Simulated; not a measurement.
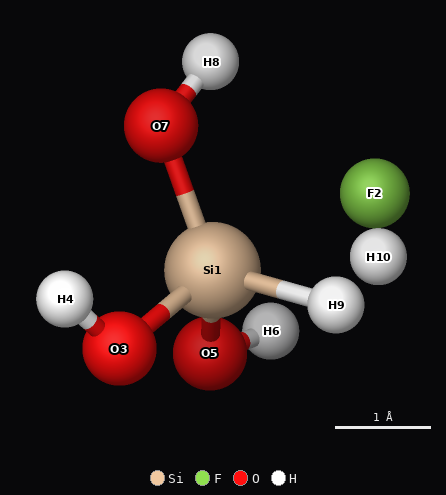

Figure 1. The structure as given in the input (ball-and-stick view, seen at a tilt; atoms are numbered from 1 in the order of the input). Bond lengths as drawn: H–O 0.95 Å, H–Si 1.66 Å and O–Si 1.61 to 1.63 Å.

# Molecular dynamics of SiH$_{5}$O$_{3}$F (part 1 of 3)

SiH$_{5}$O$_{3}$F, computed with RHF/6-31G*.

It belongs to a series of runs on one base structure; here: dynamics from the highest image of the converged band. Figures and captions count atoms from 1; the log counts them from 0 in places.

Input:
```yaml
crystal:
  periodic: [false, false, false]
  atoms:
    - { symbol: Si, position_ang: [0.157171, 0.068908, -0.156003] }
    - { symbol: F, position_ang: [-0.895129, 0.604613, 1.469621] }
    - { symbol: O, position_ang: [1.459507, -0.09625, -1.119714] }
    - { symbol: H, position_ang: [1.84266, -0.961316, -1.159428] }
    - { symbol: O, position_ang: [-0.821845, 1.031917, -1.002893] }
    - { symbol: H, position_ang: [-1.571701, 1.375121, -0.537414] }
    - { symbol: O, position_ang: [-0.166194, -1.464168, 0.26673] }
    - { symbol: H, position_ang: [-0.824285, -1.584979, 0.937276] }
    - { symbol: H, position_ang: [1.071795, 0.907037, 0.94072] }
    - { symbol: H, position_ang: [0.277622, 0.917318, 1.408009] }
basis:
  gaussian: { orbitals: "6-31G*" }
hamiltonian:
  xc: hf
md:
  timestep: 0.5
  n_steps: 200
  ensemble: nve
  temperature: 300.0
  initial_velocities: maxwell_boltzmann
  seed: 8615
```

Machine: 1 thread of Arm Neoverse N1, 24 GiB of memory available, shared host.

Launched with:
```bash
dft run input.yaml --threads 1 --pin off --max-ram 2048MiB --backend cpu --events-out ev --progress --plain --runs-dir out
```

Log:
```
Engine: dft, aarch64-unknown-linux-gnu
Functional definition: HF
  exchange = exact_x
  correlation = 0
892 factors; integrals over basis functions are off by at most 5.7e-4 eV
mean field evaluation 1: about -16754.2766 eV, gradient 5.5e1 eV
mean field evaluation 2: about -16754.3503 eV, gradient 5.5e1 eV
mean field evaluation 4: about -16759.6086 eV, gradient 2.7e0 eV
mean field evaluation 8: about -16759.6366 eV, gradient 1.5e-1 eV
mean field -16759.63663825 eV, -615.9052863658 hartree, gradient 1.7e-5 eV, S^2 0.000000; 0 other end points of the search recorded, 0 dependent functions left out
the calculation of the forces begins
reference -16759.63663825 eV, -615.9052863658 hartree; 26, 26 occupied and 63, 63 virtual orbitals, 892 factors
md step     0: t =     0.00 fs  T =   300.0 K  F+E_penalty+E_count = -16759.63663825 eV  E_kin = 0.310224 eV  conserved = -16759.32641425 eV  (33 SCF iters)
these checks for a lower state are left out or cut short: starts, cluster_reference, orbital_swaps, neighbouring_geometries, increment
892 factors; integrals over basis functions are off by at most 5.8e-4 eV
mean field evaluation 16: about -16759.6274 eV, gradient 2.0e-4 eV
mean field -16759.62740754 eV, -615.9049471437 hartree, gradient 2.7e-5 eV, S^2 0.000000; 0 other end points of the search recorded, 0 dependent functions left out
the calculation of the forces begins
reference -16759.62740754 eV, -615.9049471437 hartree; 26, 26 occupied and 63, 63 virtual orbitals, 892 factors
md step     1: t =     0.50 fs  T =   291.3 K  F+E_penalty+E_count = -16759.62740754 eV  E_kin = 0.301179 eV  conserved = -16759.32622876 eV  (32 SCF iters)
[... from here on the SCF iterations and repeated set-up lines of each step are left out, up to the last step ...]
md step     2: t =     1.00 fs  T =   269.0 K  F+E_penalty+E_count = -16759.60365436 eV  E_kin = 0.278169 eV  conserved = -16759.32548555 eV  (32 SCF iters)
md step     3: t =     1.50 fs  T =   244.1 K  F+E_penalty+E_count = -16759.57710789 eV  E_kin = 0.252470 eV  conserved = -16759.32463740 eV  (32 SCF iters)
md step     4: t =     2.00 fs  T =   228.6 K  F+E_penalty+E_count = -16759.56073107 eV  E_kin = 0.236404 eV  conserved = -16759.32432685 eV  (25 SCF iters)
md step     5: t =     2.50 fs  T =   226.8 K  F+E_penalty+E_count = -16759.55926854 eV  E_kin = 0.234498 eV  conserved = -16759.32477048 eV  (25 SCF iters)
md step     6: t =     3.00 fs  T =   232.6 K  F+E_penalty+E_count = -16759.56610210 eV  E_kin = 0.240569 eV  conserved = -16759.32553343 eV  (32 SCF iters)
md step     7: t =     3.50 fs  T =   235.5 K  F+E_penalty+E_count = -16759.56952076 eV  E_kin = 0.243512 eV  conserved = -16759.32600875 eV  (33 SCF iters)
md step     8: t =     4.00 fs  T =   228.1 K  F+E_penalty+E_count = -16759.56178034 eV  E_kin = 0.235840 eV  conserved = -16759.32594082 eV  (33 SCF iters)
md step     9: t =     4.50 fs  T =   210.7 K  F+E_penalty+E_count = -16759.54331858 eV  E_kin = 0.217849 eV  conserved = -16759.32546968 eV  (33 SCF iters)
md step    10: t =     5.00 fs  T =   189.6 K  F+E_penalty+E_count = -16759.52099481 eV  E_kin = 0.196104 eV  conserved = -16759.32489070 eV  (33 SCF iters)
md step    11: t =     5.50 fs  T =   173.3 K  F+E_penalty+E_count = -16759.50363152 eV  E_kin = 0.179166 eV  conserved = -16759.32446528 eV  (25 SCF iters)
md step    12: t =     6.00 fs  T =   167.8 K  F+E_penalty+E_count = -16759.49783067 eV  E_kin = 0.173475 eV  conserved = -16759.32435527 eV  (25 SCF iters)
md step    13: t =     6.50 fs  T =   174.7 K  F+E_penalty+E_count = -16759.50530802 eV  E_kin = 0.180696 eV  conserved = -16759.32461171 eV  (33 SCF iters)
md step    14: t =     7.00 fs  T =   190.4 K  F+E_penalty+E_count = -16759.52207315 eV  E_kin = 0.196910 eV  conserved = -16759.32516361 eV  (33 SCF iters)
md step    15: t =     7.50 fs  T =   206.8 K  F+E_penalty+E_count = -16759.53964964 eV  E_kin = 0.213843 eV  conserved = -16759.32580649 eV  (33 SCF iters)
md step    16: t =     8.00 fs  T =   214.9 K  F+E_penalty+E_count = -16759.54844041 eV  E_kin = 0.222218 eV  conserved = -16759.32622283 eV  (33 SCF iters)
md step    17: t =     8.50 fs  T =   209.5 K  F+E_penalty+E_count = -16759.54271484 eV  E_kin = 0.216610 eV  conserved = -16759.32610508 eV  (33 SCF iters)
md step    18: t =     9.00 fs  T =   193.2 K  F+E_penalty+E_count = -16759.52514071 eV  E_kin = 0.199739 eV  conserved = -16759.32540201 eV  (33 SCF iters)
md step    19: t =     9.50 fs  T =   176.6 K  F+E_penalty+E_count = -16759.50714818 eV  E_kin = 0.182634 eV  conserved = -16759.32451406 eV  (33 SCF iters)
md step    20: t =    10.00 fs  T =   172.7 K  F+E_penalty+E_count = -16759.50263860 eV  E_kin = 0.178562 eV  conserved = -16759.32407693 eV  (32 SCF iters)
md step    21: t =    10.50 fs  T =   187.8 K  F+E_penalty+E_count = -16759.51856417 eV  E_kin = 0.194194 eV  conserved = -16759.32436999 eV  (34 SCF iters)
md step    22: t =    11.00 fs  T =   218.3 K  F+E_penalty+E_count = -16759.55079697 eV  E_kin = 0.225745 eV  conserved = -16759.32505190 eV  (32 SCF iters)
md step    23: t =    11.50 fs  T =   254.7 K  F+E_penalty+E_count = -16759.58897574 eV  E_kin = 0.263399 eV  conserved = -16759.32557660 eV  (32 SCF iters)
md step    24: t =    12.00 fs  T =   289.1 K  F+E_penalty+E_count = -16759.62463128 eV  E_kin = 0.298946 eV  conserved = -16759.32568575 eV  (33 SCF iters)
md step    25: t =    12.50 fs  T =   319.1 K  F+E_penalty+E_count = -16759.65546570 eV  E_kin = 0.330014 eV  conserved = -16759.32545168 eV  (33 SCF iters)
md step    26: t =    13.00 fs  T =   347.7 K  F+E_penalty+E_count = -16759.68465141 eV  E_kin = 0.359583 eV  conserved = -16759.32506817 eV  (33 SCF iters)
md step    27: t =    13.50 fs  T =   380.3 K  F+E_penalty+E_count = -16759.71794517 eV  E_kin = 0.393234 eV  conserved = -16759.32471141 eV  (33 SCF iters)
md step    28: t =    14.00 fs  T =   421.9 K  F+E_penalty+E_count = -16759.76082231 eV  E_kin = 0.436307 eV  conserved = -16759.32451547 eV  (33 SCF iters)
md step    29: t =    14.50 fs  T =   475.5 K  F+E_penalty+E_count = -16759.81625400 eV  E_kin = 0.491684 eV  conserved = -16759.32456950 eV  (32 SCF iters)
md step    30: t =    15.00 fs  T =   540.0 K  F+E_penalty+E_count = -16759.88330442 eV  E_kin = 0.558414 eV  conserved = -16759.32489076 eV  (32 SCF iters)
md step    31: t =    15.50 fs  T =   610.8 K  F+E_penalty+E_count = -16759.95698011 eV  E_kin = 0.631594 eV  conserved = -16759.32538657 eV  (32 SCF iters)
md step    32: t =    16.00 fs  T =   680.8 K  F+E_penalty+E_count = -16760.02985227 eV  E_kin = 0.704006 eV  conserved = -16759.32584624 eV  (32 SCF iters)
md step    33: t =    16.50 fs  T =   744.1 K  F+E_penalty+E_count = -16760.09543841 eV  E_kin = 0.769422 eV  conserved = -16759.32601601 eV  (32 SCF iters)
md step    34: t =    17.00 fs  T =   799.0 K  F+E_penalty+E_count = -16760.15200938 eV  E_kin = 0.826223 eV  conserved = -16759.32578659 eV  (32 SCF iters)
md step    35: t =    17.50 fs  T =   849.7 K  F+E_penalty+E_count = -16760.20399861 eV  E_kin = 0.878648 eV  conserved = -16759.32535016 eV  (32 SCF iters)
md step    36: t =    18.00 fs  T =   903.1 K  F+E_penalty+E_count = -16760.25893609 eV  E_kin = 0.933876 eV  conserved = -16759.32506056 eV  (31 SCF iters)
md step    37: t =    18.50 fs  T =   964.2 K  F+E_penalty+E_count = -16760.32212864 eV  E_kin = 0.997059 eV  conserved = -16759.32506972 eV  (31 SCF iters)
md step    38: t =    19.00 fs  T =  1033.5 K  F+E_penalty+E_count = -16760.39405679 eV  E_kin = 1.068756 eV  conserved = -16759.32530089 eV  (32 SCF iters)
md step    39: t =    19.50 fs  T =  1107.6 K  F+E_penalty+E_count = -16760.47104456 eV  E_kin = 1.145326 eV  conserved = -16759.32571886 eV  (32 SCF iters)
md step    40: t =    20.00 fs  T =  1179.6 K  F+E_penalty+E_count = -16760.54606672 eV  E_kin = 1.219840 eV  conserved = -16759.32622632 eV  (33 SCF iters)
md step    41: t =    20.50 fs  T =  1242.1 K  F+E_penalty+E_count = -16760.61086156 eV  E_kin = 1.284391 eV  conserved = -16759.32647104 eV  (33 SCF iters)
md step    42: t =    21.00 fs  T =  1291.1 K  F+E_penalty+E_count = -16760.66130458 eV  E_kin = 1.335129 eV  conserved = -16759.32617552 eV  (33 SCF iters)
md step    43: t =    21.50 fs  T =  1330.7 K  F+E_penalty+E_count = -16760.70149577 eV  E_kin = 1.376015 eV  conserved = -16759.32548093 eV  (36 SCF iters)
md step    44: t =    22.00 fs  T =  1370.3 K  F+E_penalty+E_count = -16760.74177189 eV  E_kin = 1.416962 eV  conserved = -16759.32480968 eV  (33 SCF iters)
md step    45: t =    22.50 fs  T =  1419.4 K  F+E_penalty+E_count = -16760.79234463 eV  E_kin = 1.467799 eV  conserved = -16759.32454538 eV  (33 SCF iters)
md step    46: t =    23.00 fs  T =  1481.9 K  F+E_penalty+E_count = -16760.85728799 eV  E_kin = 1.532438 eV  conserved = -16759.32485036 eV  (33 SCF iters)
md step    47: t =    23.50 fs  T =  1553.4 K  F+E_penalty+E_count = -16760.93193331 eV  E_kin = 1.606314 eV  conserved = -16759.32561895 eV  (33 SCF iters)
md step    48: t =    24.00 fs  T =  1622.8 K  F+E_penalty+E_count = -16761.00457336 eV  E_kin = 1.678078 eV  conserved = -16759.32649551 eV  (33 SCF iters)
md step    49: t =    24.50 fs  T =  1678.0 K  F+E_penalty+E_count = -16761.06215464 eV  E_kin = 1.735191 eV  conserved = -16759.32696404 eV  (33 SCF iters)
md step    50: t =    25.00 fs  T =  1713.3 K  F+E_penalty+E_count = -16761.09826643 eV  E_kin = 1.771663 eV  conserved = -16759.32660322 eV  (33 SCF iters)
md step    51: t =    25.50 fs  T =  1734.6 K  F+E_penalty+E_count = -16761.11922775 eV  E_kin = 1.793731 eV  conserved = -16759.32549715 eV  (33 SCF iters)
md step    52: t =    26.00 fs  T =  1757.9 K  F+E_penalty+E_count = -16761.14225646 eV  E_kin = 1.817830 eV  conserved = -16759.32442643 eV  (33 SCF iters)
md step    53: t =    26.50 fs  T =  1797.9 K  F+E_penalty+E_count = -16761.18350112 eV  E_kin = 1.859151 eV  conserved = -16759.32435020 eV  (33 SCF iters)
md step    54: t =    27.00 fs  T =  1855.4 K  F+E_penalty+E_count = -16761.24404194 eV  E_kin = 1.918621 eV  conserved = -16759.32542076 eV  (34 SCF iters)
md step    55: t =    27.50 fs  T =  1915.8 K  F+E_penalty+E_count = -16761.30782040 eV  E_kin = 1.981077 eV  conserved = -16759.32674293 eV  (33 SCF iters)
md step    56: t =    28.00 fs  T =  1960.5 K  F+E_penalty+E_count = -16761.35466578 eV  E_kin = 2.027356 eV  conserved = -16759.32730983 eV  (33 SCF iters)
md step    57: t =    28.50 fs  T =  1981.0 K  F+E_penalty+E_count = -16761.37538278 eV  E_kin = 2.048484 eV  conserved = -16759.32689859 eV  (33 SCF iters)
md step    58: t =    29.00 fs  T =  1982.6 K  F+E_penalty+E_count = -16761.37600936 eV  E_kin = 2.050116 eV  conserved = -16759.32589358 eV  (33 SCF iters)
md step    59: t =    29.50 fs  T =  1979.5 K  F+E_penalty+E_count = -16761.37186886 eV  E_kin = 2.046952 eV  conserved = -16759.32491655 eV  (34 SCF iters)
md step    60: t =    30.00 fs  T =  1986.1 K  F+E_penalty+E_count = -16761.37823868 eV  E_kin = 2.053838 eV  conserved = -16759.32440101 eV  (33 SCF iters)
md step    61: t =    30.50 fs  T =  2010.3 K  F+E_penalty+E_count = -16761.40330930 eV  E_kin = 2.078770 eV  conserved = -16759.32453971 eV  (33 SCF iters)
md step    62: t =    31.00 fs  T =  2049.8 K  F+E_penalty+E_count = -16761.44496859 eV  E_kin = 2.119688 eV  conserved = -16759.32528108 eV  (33 SCF iters)
md step    63: t =    31.50 fs  T =  2094.0 K  F+E_penalty+E_count = -16761.49170316 eV  E_kin = 2.165392 eV  conserved = -16759.32631140 eV  (33 SCF iters)
md step    64: t =    32.00 fs  T =  2128.2 K  F+E_penalty+E_count = -16761.52781471 eV  E_kin = 2.200750 eV  conserved = -16759.32706480 eV  (33 SCF iters)
md step    65: t =    32.50 fs  T =  2142.4 K  F+E_penalty+E_count = -16761.54239050 eV  E_kin = 2.215461 eV  conserved = -16759.32692961 eV  (33 SCF iters)
md step    66: t =    33.00 fs  T =  2139.7 K  F+E_penalty+E_count = -16761.53837205 eV  E_kin = 2.212611 eV  conserved = -16759.32576079 eV  (33 SCF iters)
md step    67: t =    33.50 fs  T =  2136.8 K  F+E_penalty+E_count = -16761.53398653 eV  E_kin = 2.209659 eV  conserved = -16759.32432714 eV  (33 SCF iters)
md step    68: t =    34.00 fs  T =  2153.6 K  F+E_penalty+E_count = -16761.55085073 eV  E_kin = 2.227007 eV  conserved = -16759.32384403 eV  (33 SCF iters)
md step    69: t =    34.50 fs  T =  2196.7 K  F+E_penalty+E_count = -16761.59626479 eV  E_kin = 2.271547 eV  conserved = -16759.32471807 eV  (33 SCF iters)
md step    70: t =    35.00 fs  T =  2254.4 K  F+E_penalty+E_count = -16761.65731925 eV  E_kin = 2.331198 eV  conserved = -16759.32612173 eV  (33 SCF iters)
md step    71: t =    35.50 fs  T =  2307.1 K  F+E_penalty+E_count = -16761.71272348 eV  E_kin = 2.385755 eV  conserved = -16759.32696848 eV  (33 SCF iters)
md step    72: t =    36.00 fs  T =  2342.3 K  F+E_penalty+E_count = -16761.74896509 eV  E_kin = 2.422096 eV  conserved = -16759.32686918 eV  (33 SCF iters)
md step    73: t =    36.50 fs  T =  2360.2 K  F+E_penalty+E_count = -16761.76679199 eV  E_kin = 2.440653 eV  conserved = -16759.32613921 eV  (33 SCF iters)
md step    74: t =    37.00 fs  T =  2370.9 K  F+E_penalty+E_count = -16761.77698937 eV  E_kin = 2.451666 eV  conserved = -16759.32532383 eV  (33 SCF iters)
md step    75: t =    37.50 fs  T =  2385.9 K  F+E_penalty+E_count = -16761.79206571 eV  E_kin = 2.467209 eV  conserved = -16759.32485656 eV  (33 SCF iters)
md step    76: t =    38.00 fs  T =  2412.1 K  F+E_penalty+E_count = -16761.81928792 eV  E_kin = 2.494338 eV  conserved = -16759.32494949 eV  (33 SCF iters)
md step    77: t =    38.50 fs  T =  2448.2 K  F+E_penalty+E_count = -16761.85717974 eV  E_kin = 2.531605 eV  conserved = -16759.32557520 eV  (33 SCF iters)
md step    78: t =    39.00 fs  T =  2484.9 K  F+E_penalty+E_count = -16761.89599061 eV  E_kin = 2.569557 eV  conserved = -16759.32643367 eV  (33 SCF iters)
md step    79: t =    39.50 fs  T =  2509.8 K  F+E_penalty+E_count = -16761.92236120 eV  E_kin = 2.595286 eV  conserved = -16759.32707512 eV  (33 SCF iters)
md step    80: t =    40.00 fs  T =  2514.0 K  F+E_penalty+E_count = -16761.92675346 eV  E_kin = 2.599702 eV  conserved = -16759.32705137 eV  (33 SCF iters)
md step    81: t =    40.50 fs  T =  2498.4 K  F+E_penalty+E_count = -16761.90990317 eV  E_kin = 2.583542 eV  conserved = -16759.32636158 eV  (33 SCF iters)
md step    82: t =    41.00 fs  T =  2472.8 K  F+E_penalty+E_count = -16761.88260958 eV  E_kin = 2.557111 eV  conserved = -16759.32549838 eV  (33 SCF iters)
md step    83: t =    41.50 fs  T =  2449.9 K  F+E_penalty+E_count = -16761.85836749 eV  E_kin = 2.533374 eV  conserved = -16759.32499312 eV  (33 SCF iters)
md step    84: t =    42.00 fs  T =  2437.2 K  F+E_penalty+E_count = -16761.84524891 eV  E_kin = 2.520212 eV  conserved = -16759.32503723 eV  (33 SCF iters)
md step    85: t =    42.50 fs  T =  2434.3 K  F+E_penalty+E_count = -16761.84271222 eV  E_kin = 2.517220 eV  conserved = -16759.32549235 eV  (34 SCF iters)
md step    86: t =    43.00 fs  T =  2434.8 K  F+E_penalty+E_count = -16761.84374777 eV  E_kin = 2.517765 eV  conserved = -16759.32598241 eV  (32 SCF iters)
md step    87: t =    43.50 fs  T =  2431.7 K  F+E_penalty+E_count = -16761.84069973 eV  E_kin = 2.514582 eV  conserved = -16759.32611727 eV  (32 SCF iters)
md step    88: t =    44.00 fs  T =  2422.8 K  F+E_penalty+E_count = -16761.83115215 eV  E_kin = 2.505347 eV  conserved = -16759.32580553 eV  (32 SCF iters)
md step    89: t =    44.50 fs  T =  2411.9 K  F+E_penalty+E_count = -16761.81942819 eV  E_kin = 2.494139 eV  conserved = -16759.32528935 eV  (33 SCF iters)
```

The run behind this (10 atoms in its input) took 9.2 min of wall time on one thread of Arm Neoverse N1. The machine was shared, and the program was a development build.
